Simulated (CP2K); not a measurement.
# C2H5BClF (SMILES BC(F)CCl) at PBE0/TZV2P-MOLOPT-PBE0-GTH (core potential)

Aim: the energy change on altering one bond length of C2H5BClF at PBE0/TZV2P-MOLOPT-PBE0-GTH (core potential), from 2 runs. 

The calculation is run with CP2K 2026.2.

3 further runs of the same task are left out: 2 that didn't finish, 1 set aside as unsound or not needed.

## 1. Starting point

The species is C2H5BClF (10 atoms), meant as a singlet with charge 0. As SMILES, `BC(F)CCl`. Geometry: relaxed at PBE0-D4/def2-TZVP. This is one conformer, not always the lowest.

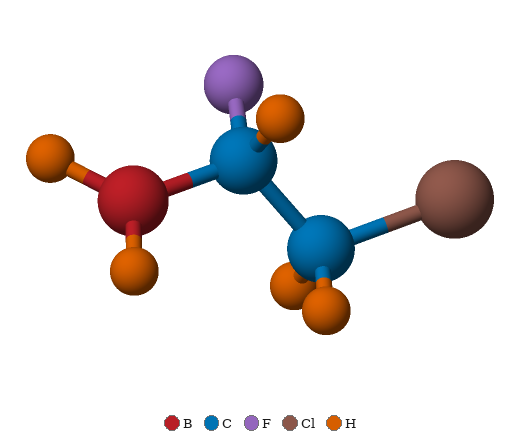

Viewed from a chosen angle; boron red, carbon blue, fluorine purple, chlorine brown, hydrogen orange.

## 2. The energy at PBE0/TZV2P-MOLOPT-PBE0-GTH (core potential)

mol.inp

```
&GLOBAL
   PROJECT_NAME mol
   RUN_TYPE ENERGY
   PRINT_LEVEL MEDIUM
&END

&FORCE_EVAL
   METHOD Quickstep
   &DFT
      BASIS_SET_FILE_NAME BASIS_MOLOPT_UZH
      BASIS_SET_FILE_NAME BASIS_ADMM_UZH
      POTENTIAL_FILE_NAME POTENTIAL_UZH
      CHARGE 0
      MULTIPLICITY 1
      &QS
         METHOD GPW
         EPS_DEFAULT 1.0E-10
      &END
      # plane-wave cutoff in Ry
      &MGRID
         CUTOFF 400
         REL_CUTOFF 50
         NGRIDS 4
      &END
      &POISSON
         PERIODIC NONE
         POISSON_SOLVER MULTIPOLE
      &END
      &SCF
         SCF_GUESS ATOMIC
         EPS_SCF 1.0E-06
         MAX_SCF 40
         &OT ON
            MINIMIZER DIIS
            PRECONDITIONER FULL_ALL
         &END
         &OUTER_SCF
            EPS_SCF 1.0E-06
            MAX_SCF 10
         &END
      &END
      &XC
         &XC_FUNCTIONAL
            &PBE
               SCALE_X 0.75
               SCALE_C 1.0
            &END
         &END
         &HF
            FRACTION 0.25
            &SCREENING
               EPS_SCHWARZ 1.0E-09
               SCREEN_ON_INITIAL_P F
            &END
            &INTERACTION_POTENTIAL
               POTENTIAL_TYPE COULOMB
            &END
            &MEMORY
               MAX_MEMORY 1050
            &END
         &END
      &END
      &AUXILIARY_DENSITY_MATRIX_METHOD
         ADMM_TYPE ADMMS
         EXCH_CORRECTION_FUNC PBEX
      &END
      &PRINT
         &MOMENTS
            PERIODIC F
            REFERENCE COM
            MAX_MOMENT 1
         &END
         &MO_CUBES
            NLUMO 5
            NHOMO -1
            WRITE_CUBE F
         &END
         &HIRSHFELD OFF
         &END
      &END
   &END
   # atoms, cell and kinds
   &SUBSYS
      &CELL
         ABC [angstrom] 11.4 9.9 9.6
         PERIODIC NONE
      &END
      &COORD
         UNIT bohr
         B     -2.4740294    -1.3449181    -0.5313910
         C      0.3380720    -0.9388159     0.2390504
         F      0.9832245    -2.0414711     2.5246741
         C      1.2383375     1.7667050     0.1889726
         Cl     4.5895778     2.0178496     0.3898505
         H     -3.7989164    -2.7416147     0.6366487
         H     -3.2265184    -0.3255998    -2.4010860
         H      1.3766655    -1.9770315    -1.2568568
         H      0.4695969     2.8190934     1.7833345
         H      0.6610262     2.6698051    -1.5679058
      &END
      &TOPOLOGY
         &CENTER_COORDINATES
         &END
      &END
      &KIND B
         BASIS_SET ORB TZV2P-MOLOPT-PBE0-GTH-q3
         BASIS_SET AUX_FIT admm-tzp-q3
         POTENTIAL GTH-PBE0-q3
      &END
      &KIND C
         BASIS_SET ORB TZV2P-MOLOPT-PBE0-GTH-q4
         BASIS_SET AUX_FIT admm-tzp-q4
         POTENTIAL GTH-PBE0-q4
      &END
      &KIND F
         BASIS_SET ORB TZV2P-MOLOPT-PBE0-GTH-q7
         BASIS_SET AUX_FIT admm-tzp-q7
         POTENTIAL GTH-PBE0-q7
      &END
      &KIND Cl
         BASIS_SET ORB TZV2P-MOLOPT-PBE0-GTH-q7
         BASIS_SET AUX_FIT admm-tzp-q7
         POTENTIAL GTH-PBE0-q7
      &END
      &KIND H
         BASIS_SET ORB TZV2P-MOLOPT-PBE0-GTH-q1
         BASIS_SET AUX_FIT admm-tzp-q1
         POTENTIAL GTH-PBE0-q1
      &END
   &END
&END
```

The run is started by

```console
$ OMP_NUM_THREADS=1 cp2k.psmp -i mol.inp -o mol.out
```

Standard output:

```text
CP2K| version string:                                       CP2K version 2026.2
[...]
 GLOBAL| Method name                                                        CP2K
[...]
 GLOBAL| Run type                                                         ENERGY
[...]
 DFT| Spin restricted Kohn-Sham (RKS) calculation                            RKS
 DFT| Multiplicity                                                             1
[...]
 DFT| Charge                                                                   0
[...]
 FUNCTIONAL| PBE:
 QS| Method:                                                                 GPW
[...]
 QS| Density cutoff [a.u.]:                                                200.0
[...]
 QS| Relative density cutoff [a.u.]:                                        25.0
[...]
                             - Atoms:                                         10
[...]
                             - Spherical basis functions:                    215
[...]
 Number of electrons:                                                         30
[...]
     1 OT DIIS     0.15E+00    5.2     0.10904536       -53.0799474536 -5.31E+01
[...]
    35 OT DIIS     0.15E+00    2.5     0.00000086       -56.3376165150 -2.40E-10
  *** SCF run converged in    35 steps ***
[...]
  Overlap energy of the core charge distribution:               0.00000234917470
  Self energy of the core charge distribution:               -138.96776879829642
  Core Hamiltonian energy:                                     38.68014483051982
  Hartree energy:                                              57.83371651839408
  Exchange-correlation energy:                                -10.68999769386424
  Hartree-Fock Exchange energy:                                -3.19371372093693
  Total energy:                                               -56.33761651500899
[...]
                     Mulliken Population Analysis
 #  Atom  Element  Kind  Atomic population                           Net charge
       1     B        1          2.885580                              0.114420
       2     C        2          3.841980                              0.158020
       3     F        3          7.294332                             -0.294332
       4     C        2          3.950073                              0.049927
       5     Cl       4          7.252105                             -0.252105
       6     H        5          1.014349                             -0.014349
       7     H        5          1.023596                             -0.023596
       8     H        5          0.913890                              0.086110
       9     H        5          0.913039                              0.086961
      10     H        5          0.911056                              0.088944
 # Total charge                             30.000000                 -0.000000
[...]
  Dipole moment [Debye]
    X= -0.2009401E+01 Y=  0.5576979E+00 Z= -0.1608715E+01  Total=      2.6337581
[...]
 HOMO - LUMO gap [eV] :    6.458637
 ENERGY| Total FORCE_EVAL ( QS ) energy [hartree]            -56.337616515008989
[...]
```

It took 92 s on 1 thread of Arm Neoverse V2, shared host; peak memory 1 GiB.

## 3. The distorted shape

mol.inp

```
&GLOBAL
 PROJECT mol
 RUN_TYPE ENERGY
 PRINT_LEVEL MEDIUM
&END
&FORCE_EVAL
 METHOD Quickstep
 &DFT
  BASIS_SET_FILE_NAME BASIS_MOLOPT_UZH
  BASIS_SET_FILE_NAME BASIS_ADMM_UZH
  POTENTIAL_FILE_NAME POTENTIAL_UZH
  CHARGE 0
  MULTIPLICITY 1
  &QS
   METHOD GPW
   EPS_DEFAULT 1.0E-10
  &END
  ! real-space grids
  &MGRID
   CUTOFF 400
   REL_CUTOFF 50
   NGRIDS 4
  &END
  ! cluster boundary conditions
  &POISSON
   PERIODIC NONE
   POISSON_SOLVER MULTIPOLE
  &END
  &SCF
   SCF_GUESS ATOMIC
   EPS_SCF 1.0E-06
   MAX_SCF 80
   ADDED_MOS 10
   &DIAGONALIZATION
    ALGORITHM STANDARD
   &END
   &MIXING
    METHOD DIRECT_P_MIXING
    ALPHA 0.4
   &END
  &END
  ! exchange and correlation
  &XC
   &XC_FUNCTIONAL
    &PBE
     SCALE_X 0.75
     SCALE_C 1.0
    &END
   &END
   &HF
    FRACTION 0.25
    &SCREENING
     EPS_SCHWARZ 1.0E-09
     SCREEN_ON_INITIAL_P F
    &END
    &INTERACTION_POTENTIAL
     POTENTIAL_TYPE COULOMB
    &END
    &MEMORY
     MAX_MEMORY 1050
    &END
   &END
  &END
  &AUXILIARY_DENSITY_MATRIX_METHOD
   ADMM_TYPE ADMMS
   EXCH_CORRECTION_FUNC PBEX
  &END
  &PRINT
   &MOMENTS
    PERIODIC F
    REFERENCE COM
    MAX_MOMENT 1
   &END
   &MO ON
    ENERGIES T
    OCCUPATION_NUMBERS T
    NDIGITS 6
    &EACH
     QS_SCF 0
    &END
    ADD_LAST NUMERIC
   &END
   &HIRSHFELD OFF
   &END
  &END
 &END
 ! structure
 &SUBSYS
  ! box in angstrom
  &CELL
   ABC [angstrom] 11.4 9.9 9.6
   PERIODIC NONE
  &END
  &COORD
   B     -1.391646    -0.629284    -0.162451
   C      0.096454    -0.414384     0.245249
   F      0.437854    -0.997884     1.454749
   C      0.572854     1.017316     0.218749
   Cl     2.346254     1.150216     0.325049
   H     -2.092746    -1.368384     0.455649
   H     -1.789846    -0.089884    -1.151851
   H      0.728500    -1.046200    -0.665100
   H      0.166054     1.574216     1.062449
   H      0.267354     1.495216    -0.710951
  &END
  &TOPOLOGY
   &CENTER_COORDINATES
   &END
  &END
  &KIND B
   BASIS_SET ORB TZV2P-MOLOPT-PBE0-GTH-q3
   BASIS_SET AUX_FIT admm-tzp-q3
   POTENTIAL GTH-PBE0-q3
  &END
  &KIND C
   BASIS_SET ORB TZV2P-MOLOPT-PBE0-GTH-q4
   BASIS_SET AUX_FIT admm-tzp-q4
   POTENTIAL GTH-PBE0-q4
  &END
  &KIND F
   BASIS_SET ORB TZV2P-MOLOPT-PBE0-GTH-q7
   BASIS_SET AUX_FIT admm-tzp-q7
   POTENTIAL GTH-PBE0-q7
  &END
  &KIND Cl
   BASIS_SET ORB TZV2P-MOLOPT-PBE0-GTH-q7
   BASIS_SET AUX_FIT admm-tzp-q7
   POTENTIAL GTH-PBE0-q7
  &END
  &KIND H
   BASIS_SET ORB TZV2P-MOLOPT-PBE0-GTH-q1
   BASIS_SET AUX_FIT admm-tzp-q1
   POTENTIAL GTH-PBE0-q1
  &END
 &END
&END
```

The run is started by

```console
$ OMP_NUM_THREADS=1 cp2k.psmp -i mol.inp -o mol.out
```

Standard output:

```text
CP2K| version string:                                       CP2K version 2026.2
[...]
 GLOBAL| Method name                                                        CP2K
[...]
 GLOBAL| Run type                                                         ENERGY
[...]
 DFT| Spin restricted Kohn-Sham (RKS) calculation                            RKS
 DFT| Multiplicity                                                             1
[...]
 DFT| Charge                                                                   0
[...]
 FUNCTIONAL| PBE:
 QS| Method:                                                                 GPW
[...]
 QS| Density cutoff [a.u.]:                                                200.0
[...]
 QS| Relative density cutoff [a.u.]:                                        25.0
[...]
                             - Atoms:                                         10
[...]
                             - Spherical basis functions:                    215
[...]
 Number of electrons:                                                         30
[...]
     1 P_Mix/Diag. 0.40E+00    5.1     1.81248607       -53.1382935637 -5.31E+01
[...]
    15 DIIS/Diag.  0.56E-06    2.4     0.00000059       -56.3262160293 -1.49E-11
  *** SCF run converged in    15 steps ***
[...]
  Overlap energy of the core charge distribution:               0.00000214063453
  Self energy of the core charge distribution:               -138.96776879829642
  Core Hamiltonian energy:                                     38.52479497287421
  Hartree energy:                                              57.94601651306431
  Exchange-correlation energy:                                -10.65020574246780
  Hartree-Fock Exchange energy:                                -3.17905511508912
  Total energy:                                               -56.32621602928027
[...]
                     Mulliken Population Analysis
 #  Atom  Element  Kind  Atomic population                           Net charge
       1     B        1          2.892122                              0.107878
       2     C        2          3.852997                              0.147003
       3     F        3          7.283234                             -0.283234
       4     C        2          3.946349                              0.053651
       5     Cl       4          7.249964                             -0.249964
       6     H        5          1.014619                             -0.014619
       7     H        5          1.023111                             -0.023111
       8     H        5          0.916084                              0.083916
       9     H        5          0.912200                              0.087800
      10     H        5          0.909319                              0.090681
 # Total charge                             30.000000                  0.000000
[...]
  Dipole moment [Debye]
    X= -0.1951285E+01 Y=  0.6028126E+00 Z= -0.1516276E+01  Total=      2.5436174
 ENERGY| Total FORCE_EVAL ( QS ) energy [hartree]            -56.326216029280268
[...]
```

Run time: 41 s. Hardware: 1 thread of Arm Neoverse V2, shared host; peak memory 1.1 GiB.

## 4. What came out

Level: PBE0/TZV2P-MOLOPT-PBE0-GTH (core potential).

| quantity | value |
| --- | --- |
| first shape: total energy | -56.33762 Eh |
| first shape: dipole moment | 2.63 D |
| first shape: HOMO energy | -8.52 eV |
| first shape: LUMO energy | -2.07 eV |
| first shape: HOMO–LUMO gap | 6.46 eV |
| distorted shape: total energy | -56.32622 Eh |
| distorted shape: dipole moment | 2.54 D |
| distorted shape: HOMO energy | -8.52 eV |
| distorted shape: LUMO energy | -2.07 eV |
| distorted shape: HOMO–LUMO gap | 6.45 eV |
| energy change with the C2–H8 bond stretched from 1.109 to 1.276 Å | 0.310 eV |

With the C2–H8 bond stretched from 1.109 to 1.276 Å the energy rises by 0.31 eV (7.2 kcal/mol).
